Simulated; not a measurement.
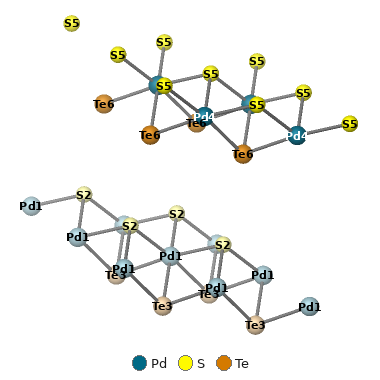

Two computed energy maps of cells of TePdS. The picture above is the structure of the first map (first grid point; the lower layer is drawn fainter).

Map 1

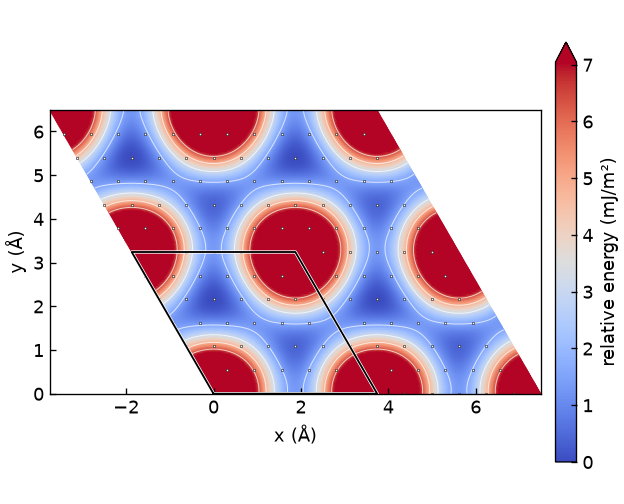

A bilayer of two TePdS sheets of the 1T type (6 atoms in the cell). The upper layer of a bilayer is slid over the lower one; relaxed at each slide: nothing; the origin of the map has Te6 above S2; the distance between the facing planes is held at 3.79 Å. Places are given modulo a cell vector. The map is drawn in real space over the plane of the slide. The scan uses a 6 × 6 grid; 10 points were computed and 26 follow by symmetry. Energies: mJ/m², counted from the lowest grid point. At a held distance the lowest stacking need not be the one that binds best once the distance relaxes. These are results of DFT PBE+D3(BJ), scalar-relativistic, plane waves, PAW, not measurements. Settings: cutoff 420 eV, k-mesh 9×9×1, gaussian smearing 0.05 eV, no spin polarisation.

In the figure: a smooth colour map with a few white contour lines, dots at the grid points, the outline of one cell of the 2 × 2 shown, one colour for all values above the top of the scale. Between grid points the surface is interpolated.

Map 2

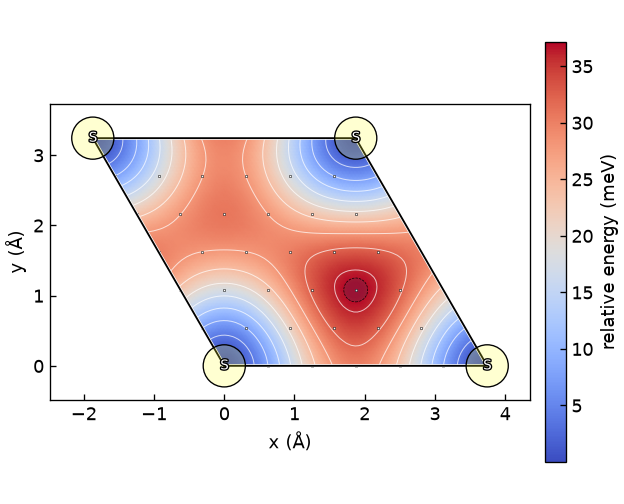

Cl on a two-dimensional sheet of TePdS of the 1T type (3 atoms of substrate and one adsorbate in a 1 × 1 cell). 
- Cl is moved over the surface cell at a fixed height above a rigid substrate; the origin of the map has the adsorbate above S2; the height is held at 3.30 Å.
- Places are given modulo a cell vector. The map is drawn in real space over the plane of the surface.
- The scan uses a 6 × 6 grid; 10 points were computed and 26 follow by symmetry.
- Energies: meV, counted from the lowest grid point.
- With one adsorbate in each 1 × 1 cell, its nearest image is 3.7 Å away, so neighbouring adsorbates interact. At a fixed height the lowest place need not be the adsorption site.
- Theory: DFT PBE+D3(BJ), scalar-relativistic, plane waves, PAW. Settings: cutoff 420 eV, k-mesh 9×9×1, gaussian smearing 0.05 eV, spin-polarised.

Drawn: a smooth colour map with a few white contour lines, dots at the grid points, labelled circles for the atoms of the top layer and small ones for the second layer, the outline of one cell of the plane. Between grid points the surface is interpolated.

Question: What does each map show?

Answer: Map 1: The lowest grid point is at (2/6, 4/6) of the cell vectors. There is a further well near (4/6, 2/6) of the cell vectors (0.4 mJ/m² above the lowest at that grid point). The highest grid point, (0/6, 0/6) of the cell vectors, lies 13.6 mJ/m² above the lowest. On the interpolated surface the easiest way out of the lowest well to a well of about the same depth near (4/6, 2/6) of the cell vectors passes a barrier of about 1.3 mJ/m². Facing atoms of the upper layer at the lowest point: Te above Te of a deeper plane, the Pd behind them above Pd; at the highest: Te above S, the Pd behind them above Te.
Map 2: The lowest grid point is at the top site over a surface S atom, (0/6, 0/6) of the cell vectors. It is the only kind of minimum in the scanned range. The highest grid point, a threefold hollow over a second-layer Pd atom, (4/6, 2/6) of the cell vectors, lies 37.1 meV above the lowest. On the interpolated surface the easiest way out of the lowest well to its copy in the next cell or period passes a barrier of about 29 meV. At the lowest point the adsorbate has 1 S at 3.30 Å as nearest neighbours, at the highest 3 S at 3.95 Å.

Time and hardware: of two timed runs behind this (inputs of 4 to 6 atoms), the shorter took 2.3 min of wall time and the longer 23 min, on 1 to 4 threads of Arm Neoverse N1. Launch command of the longer: `dft run input.yaml --threads 1 --pin off --max-ram 3072MiB --backend cpu --events-out ev --progress --plain --runs-dir out`. The hosts were shared with other jobs. The program was a development build.
